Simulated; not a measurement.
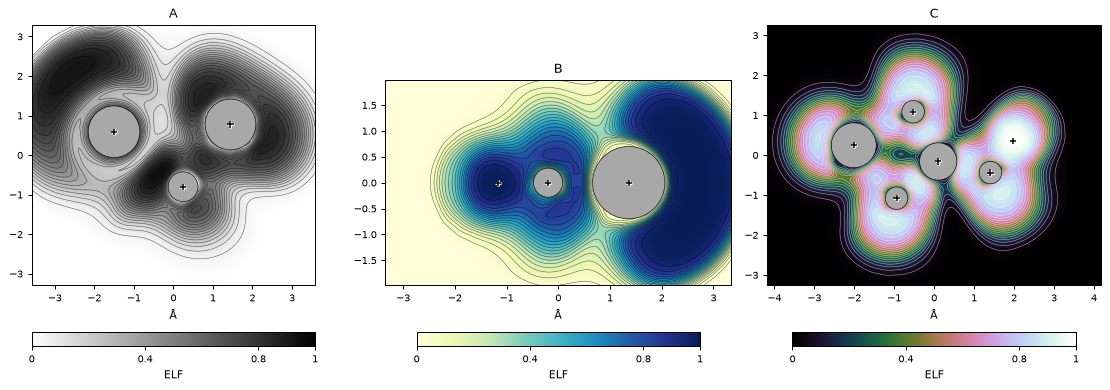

The ELF of 3 systems, each on a plane through atoms (crosses mark nuclei in the plane; grey discs cover the cores).

Method: isolated molecule in a Gaussian basis; Kohn-Sham density functional theory, functional PBE0.

System 1: HOSi (SMILES [OH+]=[Si]) (charge +1), a plane that holds the molecular axis. Geometry: PBE0-D3(BJ)/def2-SVP.

```xyz
3

O     0.0000    0.0000   -0.1967
Si    0.0000    0.0000    1.3621
H     0.0000    0.0000   -1.1654
```

System 2: CH2BrFSn, the plane of atoms Br2, C1 and Sn4. Geometry: PBE0-D3(BJ)/def2-SVP; core potentials replace the inner electrons of Sn.

```
atom    x (Å)    y (Å)    z (Å)
   C  -0.7916  -0.3332  -0.3382
  Br  -0.6076  -0.3094   1.6315
   F   1.5641   1.5378  -0.7371
  Sn   1.4340  -0.4075  -0.4975
   H  -1.2639   0.6156  -0.6225
   H  -1.4167  -1.1995  -0.5876
```

System 3: BHO3S, the molecular plane. Geometry: PBE0-D3(BJ)/def2-SVP.

```yaml
atoms:
  - { symbol: B, position_ang: [1.7261, 0.5613, 0.7075] }
  - { symbol: O, position_ang: [0.8923, -0.2460, 0.0429] }
  - { symbol: O, position_ang: [1.8122, 1.9425, 0.5870] }
  - { symbol: O, position_ang: [2.6890, 0.2300, 1.6589] }
  - { symbol: S, position_ang: [3.0504, 1.8952, 1.7554] }
  - { symbol: H, position_ang: [0.9954, -1.1744, 0.2749] }
```

Which map belongs to which system?

Answer. Panel A is system 2, CH2BrFSn: the plane holds C, Br and Sn. C–Br (1.98 Å): the ELF peaks at about 0.80 between the atoms; a covalent bond. Panel B is system 1, HOSi: the plane holds O, Si and H. Si–O (1.56 Å): the ELF peaks at about 0.85 between the atoms; a polar covalent bond. Panel C is system 3, BHO3S: the plane holds B, O, S and H. B–O (1.34 Å): the ELF peaks at about 0.90 between the atoms; a short, strongly polar bond.

Time and hardware: 3 timed runs behind this (inputs of 3 to 6 atoms) took 3.9 to 44 s of wall time each, on one thread of AMD EPYC (Zen 3) or Intel Xeon at 2.5 GHz (Skylake/Cascade Lake). Launch command: `dft run input.yaml --threads 1 --pin off --max-ram 2610MiB --events-out events.jsonl --progress --plain --runs-dir runs`. The hosts were shared, and the program was a development build.
